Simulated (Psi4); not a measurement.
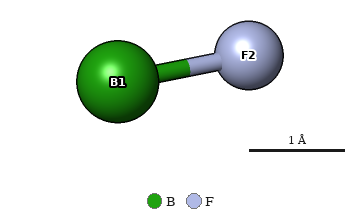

Fig. 1: The structure as given in the input (ball-and-stick view, seen at an oblique angle; atoms are numbered from 1 in the order of the input). Bond lengths as drawn: B–F 1.52 Å.

Single-point calculation, with input and output: BF

System: BF (13768-60-0), SMILES [B]F.
Method: CCSD(T)/def2-TZVP, RHF (Psi4 1.11).

A bond length was changed on purpose from its optimised value.

The input (bf.inp):
```
memory 1600 mb

molecule {
  0 1
  B      0.00000000     0.00000000    -0.49503266
  F      0.00000000     0.00000000     2.36922523
  units au
  symmetry c1
}

set basis def2-TZVP
set puream true
set scf_type pk
set num_frozen_docc 2

E, wfn = energy("ccsd(t)", return_wfn=True)
```

Run as:
```bash
psi4 bf.inp bf.out -n 1
```

The program's output:
```
Psi4 1.11 release

   => Loading Basis Set <=

    Name: DEF2-TZVP
    Role: ORBITAL
    Keyword: BASIS

         ---------------------------------------------------------
                                   SCF
                              RHF Reference
                        1 Threads,   1525 MiB Core
         ---------------------------------------------------------

  ==> Geometry <==

    Molecular point group: c1
    Full point group: C_inf_v

    Geometry (in Bohr), charge = 0, multiplicity = 1:

       Center              X                  Y                   Z               Mass
    ------------   -----------------  -----------------  -----------------  -----------------
         B            0.000000000000     0.000000000000    -1.813411581062    11.009305360000
         F            0.000000000000     0.000000000000     1.050846308938    18.998403162730

  Running in c1 symmetry.

  Rotational constants: A = ************  B =      1.05275  C =      1.05275 [cm^-1]
  Rotational constants: A = ************  B =  31560.69171  C =  31560.69171 [MHz]
  Nuclear repulsion =   15.710875810836990

  Charge       = 0
  Multiplicity = 1
  Electrons    = 14
  Nalpha       = 7
  Nbeta        = 7

  ==> Algorithm <==

  SCF Algorithm Type is PK.
  DIIS enabled.
  MOM disabled.
  Fractional occupation disabled.
  Guess Type is SAD.
  Energy threshold   = 1.00e-08
  Density threshold  = 1.00e-08
  Integral threshold = 1.00e-12

  ==> Primary Basis <==

  Basis Set: DEF2-TZVP
    Blend: DEF2-TZVP
    Number of shells: 22
    Number of basis functions: 62
    Number of Cartesian functions: 72
    Spherical Harmonics?: true
    Max angular momentum: 3

  ==> Integral Setup <==

  Using in-core PK algorithm.
   Calculation information:
      Number of atoms:                   2
      Number of AO shells:              22
      Number of primitives:             40
      Number of atomic orbitals:        72
      Number of basis functions:        62

      Integral cutoff                 1.00e-12
      Number of threads:                 1

  Performing in-core PK
  Using 3816162 doubles for integral storage.
  We computed 31621 shell quartets total.
  Whereas there are 32131 unique shell quartets.

  ==> DiskJK: Disk-Based J/K Matrices <==

    J tasked:                  Yes
    K tasked:                  Yes
    wK tasked:                  No
    Memory [MiB]:             1144
    Schwarz Cutoff:          1E-12

  Minimum eigenvalue in the overlap matrix is 2.4264102595E-03.
  Reciprocal condition number of the overlap matrix is 5.7340445835E-04.
    Using symmetric orthogonalization.

  ==> Pre-Iterations <==

  SCF Guess: Superposition of Atomic Densities via on-the-fly atomic UHF (no occupation information).

   -------------------------
    Irrep   Nso     Nmo
   -------------------------
     A         62      62
   -------------------------
    Total      62      62
   -------------------------

  ==> Iterations <==

                        Total Energy        Delta E     RMS |[F,P]|

   @RHF iter SAD:  -123.14675747053883   -1.23147e+02   0.00000e+00
   @RHF iter   1:  -124.07934540256204   -9.32588e-01   5.24945e-03 DIIS/ADIIS
   @RHF iter   2:  -124.09898439729653   -1.96390e-02   4.36869e-03 DIIS/ADIIS
   @RHF iter   3:  -124.11946331463098   -2.04789e-02   2.16354e-04 DIIS/ADIIS
   @RHF iter   4:  -124.11964824709908   -1.84932e-04   7.26889e-05 DIIS
   @RHF iter   5:  -124.11967339999464   -2.51529e-05   2.56075e-05 DIIS
   @RHF iter   6:  -124.11967721109112   -3.81110e-06   5.48128e-06 DIIS
   @RHF iter   7:  -124.11967740517747   -1.94086e-07   8.50539e-07 DIIS
   @RHF iter   8:  -124.11967740887543   -3.69796e-09   9.69548e-08 DIIS
   @RHF iter   9:  -124.11967740891818   -4.27463e-11   1.16832e-08 DIIS
   @RHF iter  10:  -124.11967740891858   -3.97904e-13   1.24048e-09 DIIS
  Energy and wave function converged.

  ==> Post-Iterations <==

    Orbital Energies [Eh]
    ---------------------

    Doubly Occupied:

       1A    -26.313388     2A     -7.767415     3A     -1.581698
       4A     -0.749598     5A     -0.658446     6A     -0.658446
       7A     -0.438110

    Virtual:

       8A      0.051567     9A      0.051567    10A      0.143203
      11A      0.167341    12A      0.249752    13A      0.249752
      14A      0.390767    15A      0.530990    16A      0.530990
      17A      0.595996    18A      0.625209    19A      0.625209
      20A      0.821148    21A      0.821148    22A      0.867431
      23A      0.910615    24A      1.073924    25A      1.096759
      26A      1.096759    27A      1.332417    28A      1.805709
      29A      1.805709    30A      1.830562    31A      1.830562
      32A      1.886968    33A      1.886968    34A      2.002629
      35A      2.002629    36A      2.019360    37A      2.118912
      38A      2.118912    39A      2.437679    40A      2.437679
      41A      2.565546    42A      2.983793    43A      2.983793
      44A      3.034414    45A      3.762214    46A      3.762214
      47A      4.176828    48A      4.487984    49A      7.384927
      50A      7.384927    51A      7.413862    52A      7.413862
      53A      7.506946    54A      7.506946    55A      7.528623
      56A      8.894510    57A      8.894510    58A      9.206272
      59A      9.206272    60A      9.369441    61A     14.333344
      62A     58.596143

    Final Occupation by Irrep:
              A
    DOCC [     7 ]
    NA   [     7 ]
    NB   [     7 ]

  @RHF Final Energy:  -124.11967740891858

   => Energetics <=

    Nuclear Repulsion Energy =             15.7108758108369901
    One-Electron Energy =                -203.3269054414012658
    Two-Electron Energy =                  63.4963522216456937
    Total Energy =                       -124.1196774089185766

Computation Completed

Properties will be evaluated at   0.000000,   0.000000,   0.000000 [a0]

Properties computed using the SCF density matrix

 Multipole Moments:

 ------------------------------------------------------------------------------------
     Multipole            Electronic (a.u.)      Nuclear  (a.u.)        Total (a.u.)
 ------------------------------------------------------------------------------------

 L = 1.  Multiply by 2.5417464519 to convert [e a0] to [Debye]
 Dipole X            :         -0.0000000            0.0000000           -0.0000000
 Dipole Y            :         -0.0000000            0.0000000           -0.0000000
 Dipole Z            :         -0.6747599            0.3905589           -0.2842010
 Magnitude           :                                                    0.2842010

 ------------------------------------------------------------------------------------

	total time  =          1 seconds =       0.02 minutes
 MINTS: Wrapper to libmints.

   Calculation information:
      Number of threads:                 1
      Number of atoms:                   2
      Number of AO shells:              22
      Number of SO shells:              22
      Number of primitives:             40
      Number of atomic orbitals:        72
      Number of basis functions:        62

      Number of irreps:                  1
      Integral cutoff                 1.00e-12
      Number of functions per irrep: [  62 ]

 OEINTS: Overlap, kinetic, potential, dipole, and quadrupole integrals
         stored in file 35.

      Computing two-electron integrals...done
      Computed 379188 non-zero two-electron integrals.
        Stored in file 33.

	Wfn Parameters:
	--------------------
	Wavefunction         = CCSD_T
	Number of irreps     = 1
	Number of MOs        = 62
	Number of active MOs = 60
	AO-Basis             = NONE
	Semicanonical        = false
	Reference            = RHF
	Print Level          = 1

	IRREP	# MOs	# FZDC	# DOCC	# SOCC	# VIRT	# FZVR
	-----	-----	------	------	------	------	------
	 A	   62	    2	    5	    0	    55	    0
	Transforming integrals...
	IWL integrals will be deleted.
	(OO|OO)...
	Presorting SO-basis two-electron integrals.
	Sorting File: SO Ints (nn|nn) nbuckets = 1
	Constructing frozen core operators
	Starting first half-transformation.
	Sorting half-transformed integrals.
	First half integral transformation complete.
	Starting second half-transformation.
	Two-electron integral transformation complete.
	(OO|OV)...
	Starting second half-transformation.
	Two-electron integral transformation complete.
	(OO|VV)...
	Starting second half-transformation.
	Two-electron integral transformation complete.
	(OV|OO)...
	Starting first half-transformation.
	Sorting half-transformed integrals.
	First half integral transformation complete.
	Starting second half-transformation.
	Two-electron integral transformation complete.
	(OV|OV)...
	Starting second half-transformation.
	Two-electron integral transformation complete.
	(OV|VV)...
	Starting second half-transformation.
	Two-electron integral transformation complete.
	(VV|OO)...
	Starting first half-transformation.
	Sorting half-transformed integrals.
	First half integral transformation complete.
	Starting second half-transformation.
	Two-electron integral transformation complete.
	(VV|OV)...
	Starting second half-transformation.
	Two-electron integral transformation complete.
	(VV|VV)...
	Starting second half-transformation.
	Two-electron integral transformation complete.
	Frozen core energy     =   -105.84501447928133

	Size of irrep 0 of <ab|cd> integrals:      9.151 (MW) /     73.205 (MB)
	Total:                                     9.151 (MW) /     73.205 (MB)

	Size of irrep 0 of <ia|bc> integrals:      0.832 (MW) /      6.655 (MB)
	Total:                                     0.832 (MW) /      6.655 (MB)

	Size of irrep 0 of tijab amplitudes:       0.076 (MW) /      0.605 (MB)
	Total:                                     0.076 (MW) /      0.605 (MB)

	Nuclear Rep. energy          =     15.71087581083699
	SCF energy                   =   -124.11967740891858
	One-electron energy          =    -59.79848223243066
	Two-electron energy          =     25.81294349195647
	Reference energy             =   -124.11967740891853

	total time  =          1 seconds =       0.02 minutes
            **************************
            *                        *
            *        CCENERGY        *
            *                        *
            **************************

    Nuclear Rep. energy (wfn)     =   15.710875810836990
    SCF energy          (wfn)     = -124.119677408918577
    Reference energy    (file100) = -124.119677408918534

    Input parameters:
    -----------------
    Wave function   =     CCSD_T
    Reference wfn   =     RHF
    Brueckner       =     No
    Memory (Mbytes) =     1600.0
    Maxiter         =     50
    R_Convergence   =     1.0e-07
    E_Convergence   =     1.0e-06
    Restart         =     Yes
    DIIS            =     Yes
    AO Basis        =     NONE
    ABCD            =     NEW
    Cache Level     =     2
    Cache Type      =     LOW
    Print Level     =     1
    Num. of threads =     1
    # Amps to Print =     10
    Print MP2 Amps? =     No
    Analyze T2 Amps =     No
    Print Pair Ener =     No
    Local CC        =     No
    SCS-MP2         =     False
    SCSN-MP2        =     False
    SCS-CCSD        =     False

MP2 correlation energy -0.3285085333166353
                Solving CC Amplitude Equations
                ------------------------------
  Iter             Energy              RMS        T1Diag      D1Diag    New D1Diag    D2Diag
  ----     ---------------------    ---------   ----------  ----------  ----------   --------
     0        -0.328508533316635    0.000e+00    0.000000    0.000000    0.000000    0.148504
     1        -0.324991771488437    8.081e-02    0.016964    0.034345    0.034345    0.194042
     2        -0.336606834778720    3.804e-02    0.015035    0.029566    0.029566    0.215033
     3        -0.341880464626015    2.107e-02    0.020099    0.039982    0.039982    0.240914
     4        -0.341226329440049    4.211e-03    0.020603    0.040834    0.040834    0.244389
     5        -0.341209954355488    1.591e-03    0.020796    0.041227    0.041227    0.245534
     6        -0.341253774238571    4.262e-04    0.020858    0.041346    0.041346    0.245721
     7        -0.341241384152867    1.439e-04    0.020871    0.041374    0.041374    0.245694
     8        -0.341240612711642    4.033e-05    0.020877    0.041390    0.041390    0.245682
     9        -0.341242785775895    1.716e-05    0.020882    0.041401    0.041401    0.245680
    10        -0.341241916016666    7.115e-06    0.020884    0.041406    0.041406    0.245678
    11        -0.341242184771783    2.387e-06    0.020884    0.041407    0.041407    0.245677
    12        -0.341242051144633    1.362e-06    0.020885    0.041408    0.041408    0.245676
    13        -0.341241974842460    2.855e-07    0.020885    0.041408    0.041408    0.245676
    14        -0.341241979762897    9.671e-08    0.020885    0.041408    0.041408    0.245676

    Iterations converged.

    Largest TIA Amplitudes:
              2   0        -0.0317729367
              3   1         0.0317729367
              2   1         0.0193742174
              3   0         0.0193742174
              1   6         0.0162439840
              4   3         0.0145177435
              2   5         0.0141197244
              3   4         0.0141197244
              4   6         0.0100237992
              4   2        -0.0098764631

    Largest TIjAb Amplitudes:
      4   4   0   0        -0.1037168931
      4   4   1   1        -0.1037168931
      4   4   0   5         0.0566028758
      4   4   1   4        -0.0566028758
      4   4   4   1        -0.0566028758
      4   4   5   0         0.0566028758
      4   4   6   6        -0.0468301271
      4   4   4   4        -0.0363371203
      4   4   5   5        -0.0363371203
      4   4   2   6         0.0322893853

    SCF energy       (wfn)                    = -124.119677408918577
    Reference energy (file100)                = -124.119677408918534

    Opposite-spin MP2 correlation energy      =   -0.247943789749514
    Same-spin MP2 correlation energy          =   -0.080564743567121
    Singles MP2 correlation energy            =   -0.000000000000000
    MP2 correlation energy                    =   -0.328508533316635
      * MP2 total energy                      = -124.448185942235170

    Opposite-spin CCSD correlation energy     =   -0.270221438132751
    Same-spin CCSD correlation energy         =   -0.071020541630147
    Singles CCSD correlation energy           =    0.000000000000000
    CCSD correlation energy                   =   -0.341241979762897
      * CCSD total energy                     = -124.460919388681432

            **************************
            *                        *
            *        CCTRIPLES       *
            *                        *
            **************************

    Wave function   =    CCSD_T
    Reference wfn   =      RHF

    Nuclear Rep. energy (wfn)                =   15.710875810836990
    SCF energy          (wfn)                = -124.119677408918577
    Reference energy    (file100)            = -124.119677408918534
    CCSD energy         (file100)            =   -0.341241979762897
    Total CCSD energy   (file100)            = -124.460919388681432

    Number of ijk index combinations:               35
    Approx. words needed per explicit thread:          665500
    Number of threads for explicit ijk threading:    1

    MKL num_threads set to 1 for explicit threading.

    (T) energy                                =   -0.012282668279573
      * CCSD(T) total energy                  = -124.473202056961000

    Psi4 run time: 0:00:02.62
```

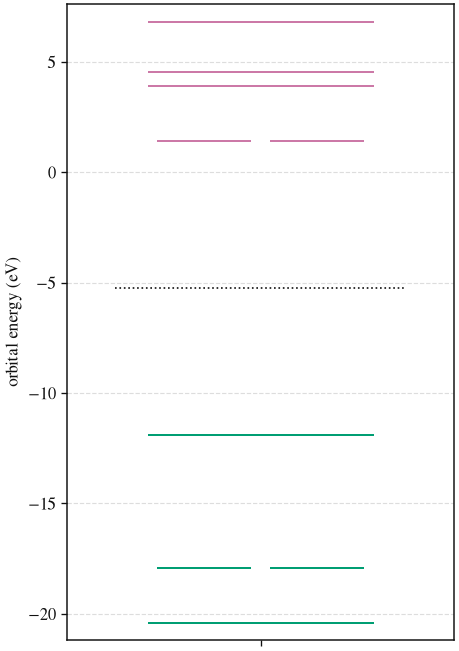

Fig. 2: Orbital energies near the frontier (SCF reference); the dotted line parts filled from empty levels, and levels within 0.02 eV of each other stand side by side. Highest filled −11.92 eV, lowest empty 1.40 eV, 13.32 eV apart.

Results in brief:

| quantity | value |
| --- | --- |
| outcome | converged |
| total energy | −124.473202 hartree |
| SCF energy | −124.119677 hartree |
| MP2 energy | −124.448186 hartree |
| CCSD energy | −124.460919 hartree |
| correlation energy | −0.353525 hartree |
| (T) correction | −0.012283 hartree |
| basis functions | 62 |
| T1 diagnostic | 0.021 |
| HOMO of the SCF reference | −11.92 eV |
| LUMO of the SCF reference | 1.40 eV |
| hardware | 1 thread of Intel Xeon (Granite Rapids), 16 GiB of memory available, shared host |
| wall time | 3.6 s |
| peak memory | 0.38 GiB |

Remarks:

Further notes kept with the run: large T1.
